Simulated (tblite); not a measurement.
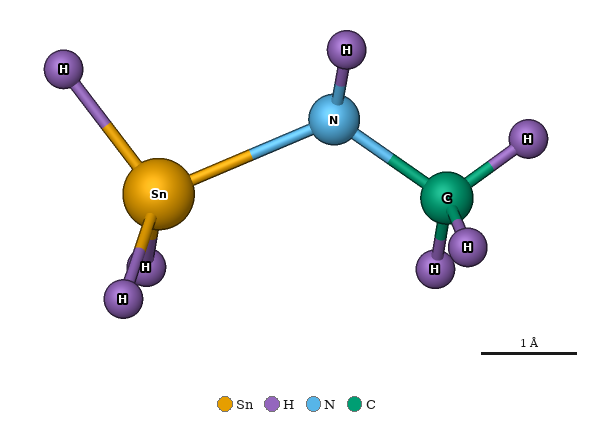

Fig. 1: The input geometry (ball-and-stick view, seen at a tilt). Sticks mark near contacts. Bond lengths as drawn: C–H 1.09 to 1.10 Å, C–N 1.45 Å, H–N 1.01 Å, H–Sn 1.65 to 1.68 Å and N–Sn 2.01 Å.

# Run report: CH₇NSn, polarizability calculation

System: CH₇NSn (SnH3(NHMe)), SMILES [H][Sn]([H])([H])[NH]C.
Method: GFN1-xTB, R-SCC (tblite 0.8.0).

The geometry comes from this level: GFN2-xTB.

The input (xtb_job.py)
```python
# GFN1-xTB finite-field polarizability
import json
import numpy as np
from tblite.interface import Calculator
from tblite.library import ffi
from tblite.interface import symbols_to_numbers

symbols = list(map(str, np.loadtxt("geom.xyz", skiprows=2, usecols=0, dtype=str, ndmin=1)))
numbers = np.array(symbols_to_numbers(symbols))
positions = np.loadtxt("geom.xyz", skiprows=2, usecols=(1, 2, 3), ndmin=2) / 0.52917721

def dipole(field):
    calculator = Calculator("GFN1-xTB", numbers, positions, charge=0, uhf=0)
    calculator.set("verbosity", 0)
    calculator.set("accuracy", 0.01)
    calculator.add("electric-field", ffi.new("double[3]", list(field)))
    return calculator.singlepoint()

F = 0.001  # field step, atomic units
wfn = dipole([0.0, 0.0, 0.0])
alpha = np.array([(dipole(F * v).get('dipole') - dipole(-F * v).get('dipole')) / (2 * F) for v in np.eye(3)])
print(f"E = {wfn.get('energy'):.8f} Eh")
print("polarizability tensor (bohr^3)")
for row in alpha:
    print("".join(f"{v:12.4f}" for v in row))
w = np.linalg.eigvalsh((alpha + alpha.T) / 2)
print("principal values", np.round(w, 3), " isotropic %.3f" % w.mean())
out = {k: np.asarray(wfn.get(k)).tolist() for k in ("energy", "gradient", "charges", "dipole", "orbital-energies", "orbital-occupations")}
out.update(symbols=symbols, positions=(positions * 0.529177210903).tolist(), alpha=alpha.tolist())
json.dump(out, open("results.json", "w"))
```

File geom.xyz
```
10

Sn     0.579920     1.102510     0.914000
H      0.645090     0.988660     2.562200
H      2.089920     1.146860     0.239990
H     -0.243020     2.496490     0.456930
N     -0.194470    -0.654200     0.326950
C     -0.436120    -0.960430    -1.066760
H     -0.984320    -0.959070     0.880570
H     -1.301960    -0.439990    -1.489960
H      0.441000    -0.687240    -1.649880
H     -0.596030    -2.033600    -1.174020
```

Machine: 1 thread of Intel Xeon @ 2.50GHz (Skylake/Cascade Lake), 189 GiB of memory available, shared host.

Launched with:
```bash
python xtb_job.py
```

The program's output
```
E = -11.54381343 Eh
polarizability tensor (bohr^3)
     48.9903      2.2586      0.2492
      2.2587     57.6843      4.0298
      0.2491      4.0299     54.5092
principal values [48.327 52.083 60.774]  isotropic 53.728
```

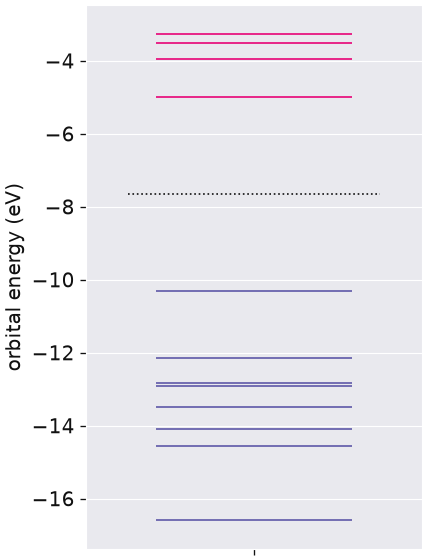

Fig. 2: Orbital energies near the frontier; the dotted line parts filled from empty levels, and levels within 0.02 eV of each other stand side by side. Highest filled −10.31 eV, lowest empty −4.99 eV, 5.32 eV apart.

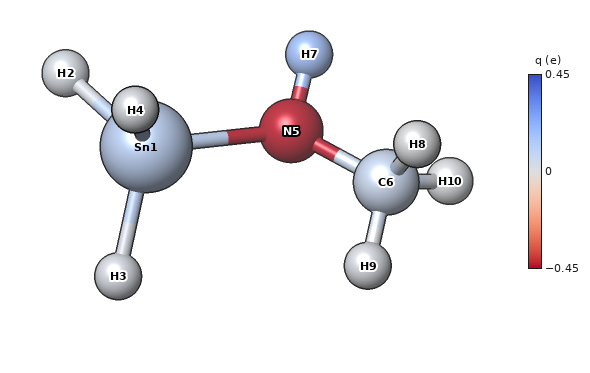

Fig. 3: Mulliken charges, as the colour of each atom (ball-and-stick view, seen at a tilt; atoms are numbered from 1 in the order of the input). By element: Sn +0.10, H 0.00 to +0.18, N −0.43 and C +0.07 e.

Results in brief

```json
{"quantity": "outcome", "value": "converged"}
{"quantity": "total energy", "value": "−11.543813 hartree"}
{"quantity": "basis functions", "value": "31"}
{"quantity": "largest force", "value": "0.543 eV/Å"}
{"quantity": "HOMO", "value": "−10.31 eV"}
{"quantity": "LUMO", "value": "−4.99 eV"}
{"quantity": "dipole moment", "value": "1.27 D"}
{"quantity": "peak memory", "value": "0.068 GiB"}
```

Timing: the tblite run behind this (10 atoms in its input) needed 0.41 s (wall time) on one thread of Intel Xeon at 2.5 GHz (Skylake/Cascade Lake). The machine was shared, so the time is rough.
